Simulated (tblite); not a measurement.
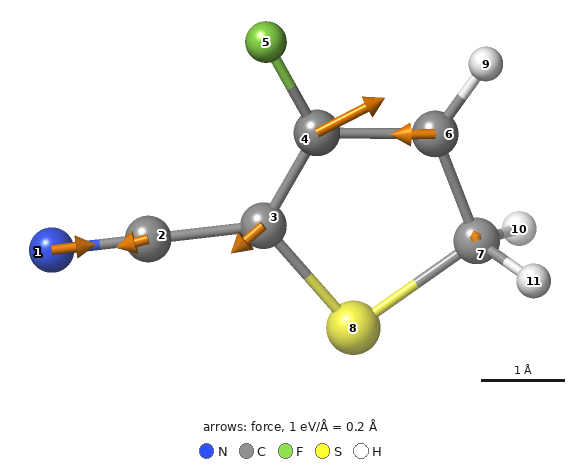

Starting geometry of C5H3FNS (multiplicity 2) with the computed forces as orange arrows. The picture is a ball-and-stick view, seen from a free direction.

These are results of GFN2-xTB geometry optimisation, gas phase (tblite), not measurements. 

Question: What follows when this structure is relaxed?

Answer: It isn't relaxed: the largest force vector, on C4, is 4.64 eV/Å. The final displacements follow the starting forces only in part (cosine between the two patterns 0.55). C4 moves most after the best rigid fit: 0.075 Å. By element the largest moves are C 0.075 Å, N 0.065 Å, H 0.043 Å, F 0.034 Å, S 0.016 Å. Among the contacts that change: C4–C6 1.437 → 1.352 Å, C3–C4 1.346 → 1.416 Å, C2–C3 1.405 → 1.381 Å, N1–C2 1.174 → 1.153 Å. Among the angles between lasting bonds that change: C7–C6–H9 125.2° → 121.5°, C3–C4–F5 123.8° → 120.3°, C2–C3–C4 123.4° → 126.8°. After 27 geometry steps the energy has fallen by 26.9 kJ/mol.

Time and hardware: the GFN2-xTB geometry optimisation behind this (11 atoms in its input) took 0.42 s (wall time) on one thread of Intel Xeon at 2.5 GHz, with a peak memory of 0.18 GiB. The host was shared, so the time is rough.
